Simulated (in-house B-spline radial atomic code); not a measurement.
The calculation used an in-house B-spline radial code at this level: scalar-relativistic (spin-free one-electron X2C) LC-wPBE, spin-polarised, spherical fractional occupations, Fermi nucleus, basis-set limit. The occupation of the 5f shell is varied from Pa⁴⁺ ([Rn] 5f1 (high spin)) to Pa³⁺ ([Rn] 5f2 (high spin)), with spherical fractional occupations. Wanted, and plotted below: the total energy less the straight line between the end points, and the eigenvalue of 5f↑ (the dashed line is minus the energy to take the whole electron out).

The curve is convex (below the straight line), with the largest deviation among the points computed, −1.50 eV, at 0.5. The end points differ by 28.2 eV, the energy to take the electron out. The eigenvalue, which is the slope of the energy (Janak's theorem), moves from −34.3 eV at 0 to −22.3 eV at 1; for a straight line it would stay constant, and a parabola would sag by an eighth of this change, scaled to a whole electron, 1.50 eV. Convexity is the mark of the delocalisation error, which puts fractional charges too low; for p, d and f shells the spherical spreading of the fraction adds to it. Exact exchange at spherical fractional occupations leaves self-interaction in partly filled shells, which adds to the curvature.

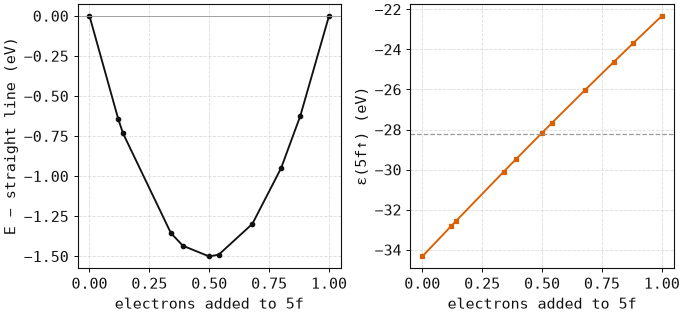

Cost: 11 timed runs behind this needed 2.3 to 3 s of wall time each (median 2.5 s), on one thread (processor not recorded).
